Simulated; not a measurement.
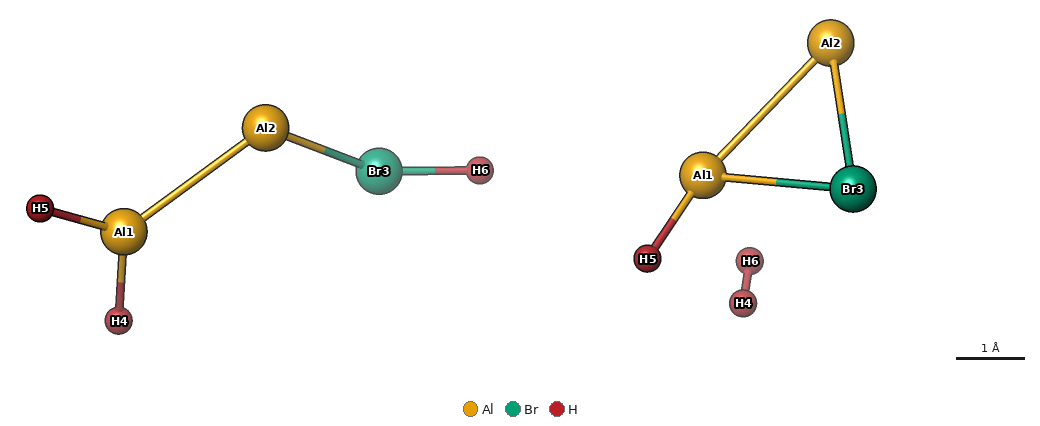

Two geometries of Al2H3Br, drawn at one scale. One is the start of a relaxation, the other its converged end. The picture is a ball-and-stick view, seen at a tilt.

Level of theory: RKS PBE-D4/def2-SVP. Set-up: force threshold 0.03 eV/Å; at most 250 steps.

### Which of the two is the end point?

The right one is the relaxed one. The atom that moves furthest after the best rigid fit is H6 (3.94 Å). By element the largest moves are H 3.94 Å, Br 2.48 Å, Al 1.52 Å. Some distances before and after: H4–H6 5.847 → 0.786 Å, Al1–H6 5.615 → 2.214 Å, Br3–H6 1.510 → 3.433 Å, Al1–Br3 4.153 → 2.535 Å. New bonds form: H4–H6 (5.85 → 0.79 Å). Bonds break: Al1–H4 (1.59 → 2.32 Å), Br3–H6 (1.51 → 3.43 Å). Among the angles between lasting bonds that change: Al1–Al2–Br3 116.6° → 56.0°, Al2–Al1–H5 121.3° → 160.0°. Among other motions, torsion angles change about Al1–Al2 by about 155°. The energy falls by 80.7 kcal/mol in 38 geometry steps. Largest force component: 3.5 eV/Å at the start, 0.028 eV/Å at the end. The run took 58 s on 2 threads of Arm Neoverse V1, with other jobs on the host.
